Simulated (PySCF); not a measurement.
# NMR shielding calculation, with input and output: C₇H₁₁N

C₇H₁₁N, computed with GIAO PBE0/pcSseg-1 NMR shielding, non-relativistic, gas phase (PySCF 2.14.0).

The geometry comes from this level: GFN2-xTB. Figures and captions count atoms from 1; the log counts them from 0 in places.

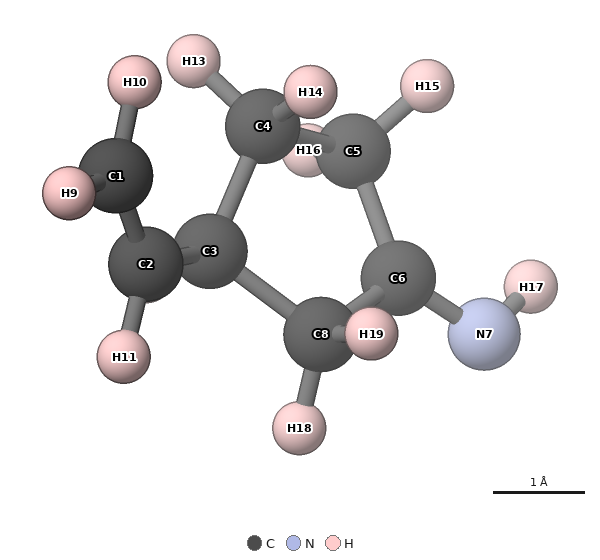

Fig. 1: The input geometry (ball-and-stick view, seen at a tilt; atoms are numbered from 1 in the order of the input).

Input
```
{"job": {"kind": "nmr", "xc": "PBE0", "basis": "pcSseg-1"}, "charge": 0, "multiplicity": 1}
C      2.766871    -0.476124     0.569298
C      1.872020    -0.679506    -0.378939
C      0.384154    -0.629328    -0.223209
C     -0.143619    -0.075814     1.104586
C     -1.602069     0.260679     0.800282
C     -1.613283     0.638295    -0.665035
N     -2.536176     1.148620    -1.345006
C     -0.282107     0.285259    -1.263115
H      3.823374    -0.532900     0.368048
H      2.492894    -0.251439     1.585847
H      2.199307    -0.913706    -1.384796
H     -0.005772    -1.646747    -0.361389
H     -0.039112    -0.786255     1.923527
H      0.398612     0.836229     1.360144
H     -2.000987     1.059634     1.426959
H     -2.240789    -0.617397     0.933886
H     -3.391014     1.353498    -0.831072
H     -0.391259    -0.167227    -2.246754
H      0.299151     1.203477    -1.380725
```

The first line tells a small driver script what to run in PySCF; the rest is the geometry in Å.

Run as:
```bash
OMP_NUM_THREADS=1 python <driver script> task.json out
```

What the program printed
```
coarse grid: 15488 points
cycle   1  E = -327.5314128672  dE =  1.103e+00  |g| = 5.078e-01  |ddm| = 3.949e+00
cycle   2  E = -327.4946208982  dE =  3.679e-02  |g| = 6.747e-01  |ddm| = 1.330e+00
cycle   3  E = -327.5938956046  dE = -9.927e-02  |g| = 1.393e-01  |ddm| = 7.899e-01
cycle   4  E = -327.5981272506  dE = -4.232e-03  |g| = 3.854e-02  |ddm| = 1.421e-01
cycle   5  E = -327.5984590330  dE = -3.318e-04  |g| = 7.753e-03  |ddm| = 4.795e-02
cycle   6  E = -327.5984712525  dE = -1.222e-05  |g| = 2.703e-03  |ddm| = 9.457e-03
cycle   7  E = -327.5984729405  dE = -1.688e-06  |g| = 7.030e-04  |ddm| = 2.645e-03
final grid: 148544 points
cycle   8  E = -327.6459849584  dE = -4.942e-05  |g| = 8.518e-03  |ddm| = 3.660e-02
cycle   9  E = -327.6459818488  dE =  3.110e-06  |g| = 9.358e-03  |ddm| = 1.723e-02
cycle  10  E = -327.6460038440  dE = -2.200e-05  |g| = 6.445e-04  |ddm| = 8.989e-03
cycle  11  E = -327.6460039189  dE = -7.494e-08  |g| = 3.085e-04  |ddm| = 8.837e-04
cycle  12  E = -327.6460039375  dE = -1.855e-08  |g| = 1.249e-04  |ddm| = 3.434e-04
cycle  13  E = -327.6460039407  dE = -3.206e-09  |g| = 2.370e-05  |ddm| = 1.226e-04
cycle  14  E = -327.6460039408  dE = -1.306e-10  |g| = 5.124e-06  |ddm| = 2.566e-05
```

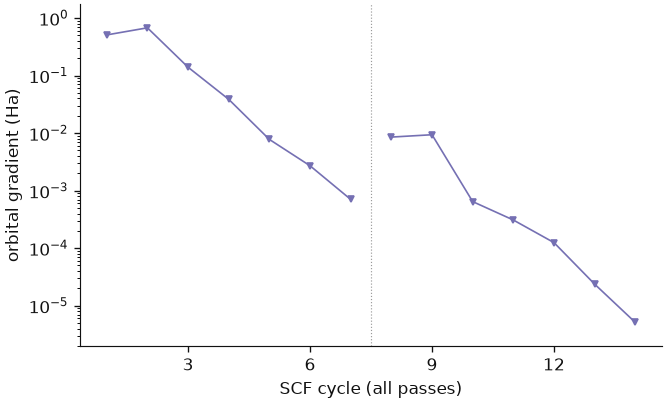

Fig. 2: Convergence of the self-consistent field: orbital gradient against the SCF cycle. The dotted line marks the change from a coarse to the final integration grid. The first 7 cycles use a coarse grid, the final grid takes over at cycle 8, and the field converges after 14 cycles in all.

```
converged SCF energy = -327.6460039408

GIAO shielding tensors (ppm)
atom      isotropic    diamagn.    paramagn.     s11        s22        s33       span
  0 C       69.216     254.086    -184.870    -40.407     78.553    169.501    209.908
  1 C       36.689     253.540    -216.851    -86.904     41.369    155.603    242.507
  2 C      141.362     249.070    -107.709    122.130    141.126    160.828     38.698
  3 C      156.527     248.896     -92.370    141.054    157.291    171.234     30.180
  4 C      147.778     250.868    -103.091    122.438    150.283    170.612     48.174
  5 C       -3.165     253.242    -256.407   -103.662     -2.211     96.379    200.041
  6 N      -72.104     315.476    -387.580   -379.155    -64.925    227.768    606.923
  7 C      140.615     249.981    -109.366    118.338    141.274    162.234     43.895
  8 H       26.352      27.754      -1.402     24.056     25.150     29.851      5.795
  9 H       26.456      32.139      -5.683     23.222     24.790     31.356      8.135
 10 H       25.198      30.380      -5.182     22.847     24.081     28.665      5.819
 11 H       29.058      32.162      -3.104     26.422     26.711     34.041      7.619
 12 H       29.744      31.712      -1.968     25.036     28.179     36.017     10.981
 13 H       30.114      32.858      -2.744     25.536     29.764     35.043      9.507
 14 H       29.509      30.737      -1.228     25.355     28.389     34.784      9.429
 15 H       29.428      30.663      -1.235     25.553     27.976     34.755      9.202
 16 H       21.302      30.829      -9.527     13.101     24.539     26.267     13.165
 17 H       29.067      31.229      -2.163     25.312     27.710     34.178      8.866
 18 H       29.647      31.310      -1.664     26.144     28.808     33.988      7.844
```

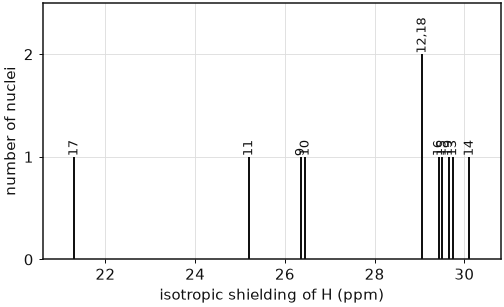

Fig. 3: Isotropic shieldings of the hydrogen nuclei in this fixed geometry, labelled by atom number; shielding grows to the right, so chemical shift grows to the left. The least shielded is H17 (21.3 ppm), the most shielded H14 (30.1 ppm).

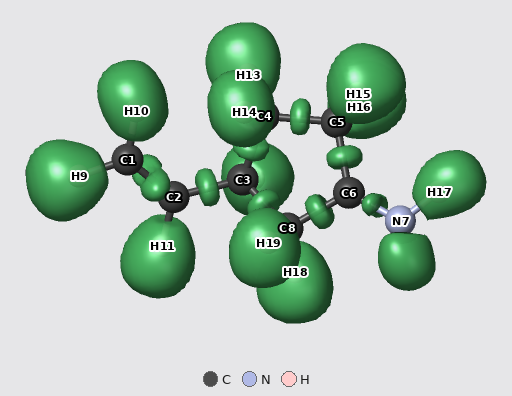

Fig. 4: Isosurface of the ELF at 0.85 (green), seen face on. Only the valence region is drawn (cores and ρ < 0.01 e/Å³ removed). Along the contacts the grid gives the following. C–N (1.25 Å): the ELF peaks at about 0.90 between the atoms (a double or triple bond). C–C (1.32 Å): the ELF peaks at about 0.90 between the atoms; a double or triple bond.

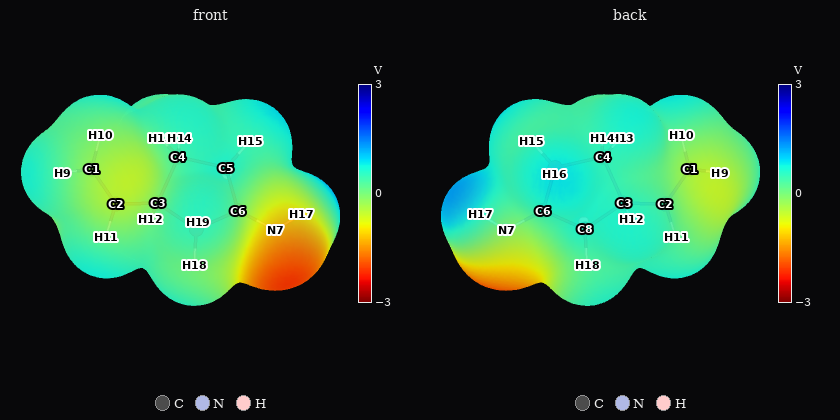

Fig. 5: The electrostatic potential painted on the density surface at 0.002 e/bohr³, seen at a tilt and from behind; red is negative and blue positive. Its dipole moment is 2.14 D.

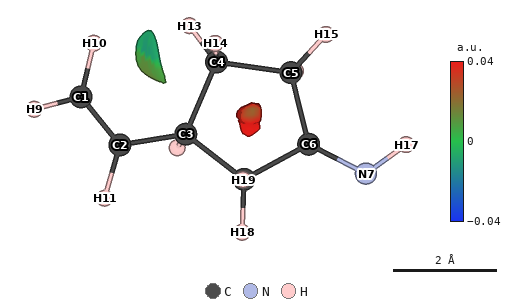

Fig. 6: Non-covalent interaction (NCI) plot: the surface where the reduced density gradient is 0.6, for densities under 0.05 a.u., coloured by sign(λ₂)ρ; seen at a tilt.

Summary

| quantity | value |
| --- | --- |
| outcome | converged |
| total energy | −327.646004 hartree |
| HOMO | −7.04 eV |
| LUMO | 0.04 eV |
| dipole moment | 2.14 D |
| isotropic shielding, C | −3.2 to 156.5 ppm |
| isotropic shielding, N | −72.1 ppm |
| isotropic shielding, H | 21.3 to 30.1 ppm |
| hardware | 1 CPU thread, shared host |
| wall time | 71 s |
| peak memory | 1 GiB |

Hardware: one thread of Arm Neoverse N1. The machine was shared with other jobs.
